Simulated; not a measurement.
## Electronic structure of AlH3S3 (SMILES [SH][Al]([SH])[SH]) in real space

The calculation's input:

```
crystal:
  periodic: [false, false, false]
  atoms:
    - symbol: Al
      position_ang: [-0.068198, -0.023695, -0.341219]
    - symbol: S
      position_ang: [-2.203442, 0.238873, 0.025562]
    - symbol: S
      position_ang: [1.461140, 0.113121, 1.214918]
    - symbol: S
      position_ang: [0.531116, -0.444380, -2.392215]
    - symbol: H
      position_ang: [-2.030606, 0.785939, 1.249417]
    - symbol: H
      position_ang: [0.579893, 0.047647, 2.237600]
    - symbol: H
      position_ang: [1.791398, -0.785503, -2.039664]
basis:
  gaussian: {orbitals: def2-TZVPD}
hamiltonian: {xc: pbe0}
output: {forces: true, orbitals: {seedname: orbitals}}
```

Command:

```sh
dft run input.yaml --threads 2 --pin off --max-ram 5220MiB --events-out events.jsonl --progress --plain --runs-dir runs
```

Geometry: PBE0-D4/def2-SVP.

Method: isolated molecule in a Gaussian basis; Kohn-Sham density functional theory, functional PBE0.

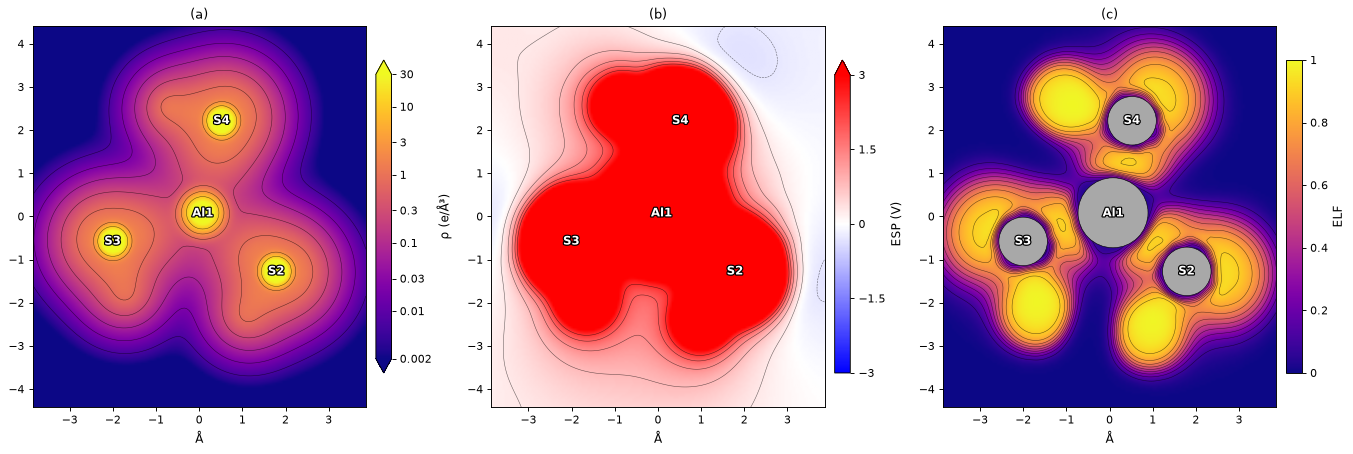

Figure 1. (a) total electron density; (b) electrostatic potential; (c) ELF on the plane of atoms S2, Al1 and S4. Grey discs cover the atomic cores in the ELF map.

Question: Describe what can be read from this map.

Answer: Atoms in the plane: Al and S. Al–S (2.18 Å): ρ at the midpoint is about 0.69 e/Å³; the ELF peaks at about 0.90 in the valence shell of S, 1.0 Å from its nucleus, and is about 0.90 at the midpoint. The ELF also peaks beside S2, S3 and S4, away from the bonds: lone-pair regions. In this plane, outside the dense part of the molecule, the potential is most negative (−0.3 V) near S4.

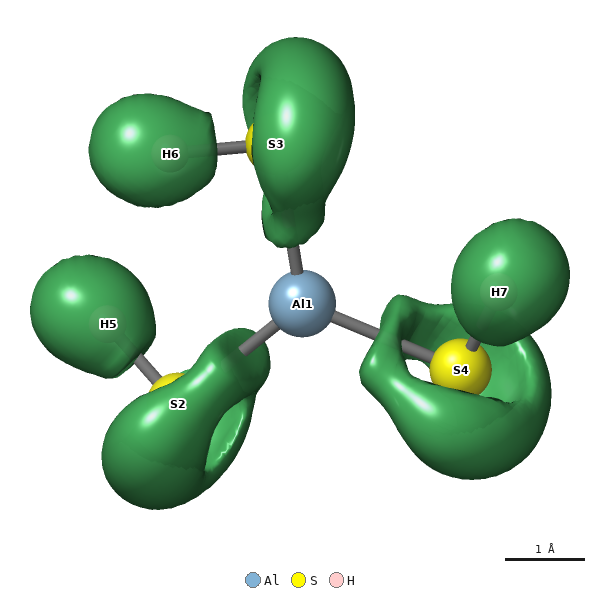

Figure 2. Isosurface of the ELF at 0.85 (green), seen at a tilt. Core shells and regions of very low density are left out.

Question: Identify the bonds, lone pairs and shells in this picture.

Answer: The ELF exceeds this value in three regions around hydrogen nuclei and three regions on S in which the atom's valence shell and bonds are merged. Profiles from the grid: S–H (1.35 Å): the ELF climbs to about 1 towards the hydrogen, as it does in any bond to H.

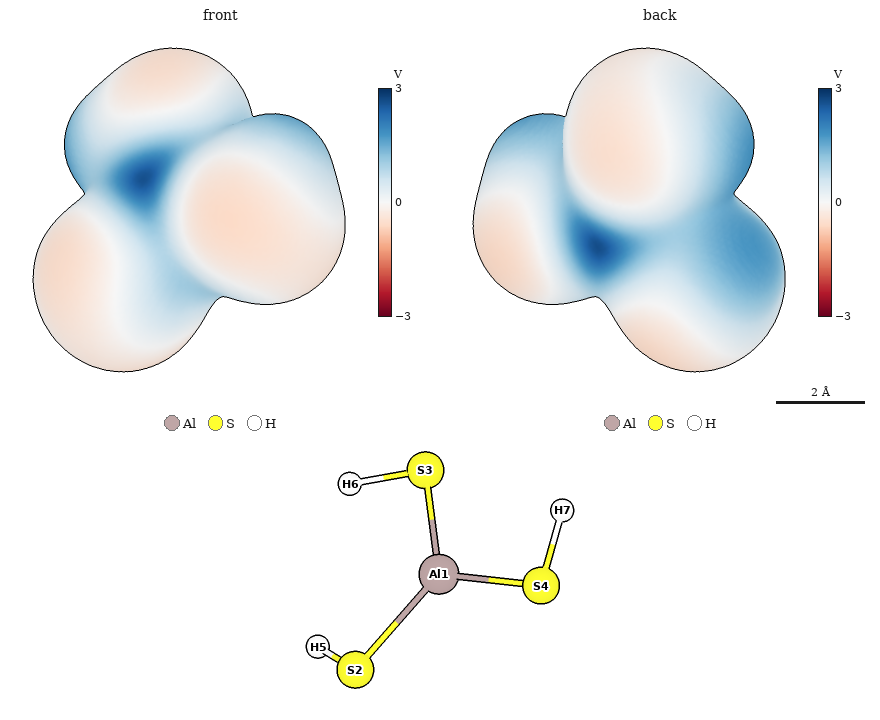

Figure 3. The molecular electrostatic potential painted on the density surface at 0.002 e/bohr³, seen from the front and from behind; red is negative and blue positive. The bare structure is drawn below in the same view.

Question: Where is the surface potential most negative and most positive?

Answer: The most negative region (about −0.6 V) lies over S2 and S4, the most positive (about +2.5 V) over Al1.

Cost: the run behind this (7 atoms in its input) took 8.4 s of wall time on 2 threads of Arm Neoverse V2. The host was shared, so the time is rough. The program was a development build.
